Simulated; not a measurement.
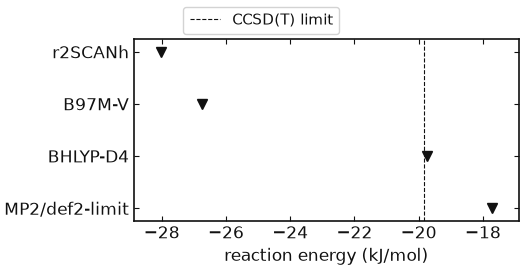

Electronic reaction energy of SiSbNH₅OF (N[SiH](F)[O][SbH2]) + HF (F) → SiNH₃F₂ (N[SiH](F)F) + SbH₃O ([OH][SbH2]) (SMILES in brackets) at several levels (functionals in def2-TZVPP unless a basis is named), isolated molecules at PBE0-D4 triple-zeta geometries, minima by their frequencies, no zero-point or thermal terms. The line is frozen-core CCSD(T) at the basis limit (MP2 extrapolated from triple and quadruple zeta, plus CCSD(T) less MP2 in a smaller set). No dispersion term is added to r2SCANh. Core potentials past Kr.

**Which level comes closest to the line (CCSD(T) limit), and which misses most?**

Closest BHLYP-D4 (−19.7 kJ/mol), against −19.8 kJ/mol; farthest r2SCANh (−28.0 kJ/mol).

**What do zero-point energy and temperature add?**

Zero-point change 3.6 kJ/mol; at 298.15 K and 1 bar the CCSD(T) limit plus thermal terms gives an enthalpy of reaction of −19.0 and a free energy of −26.5 kJ/mol (harmonic PBE0-D4 modes, ideal gas).

Caveats: outer-core shells are correlated without core-valence functions, which makes the correlated values less sure; spin-orbit coupling is left out, and with Sb it can shift these values; one conformer of each flexible molecule.
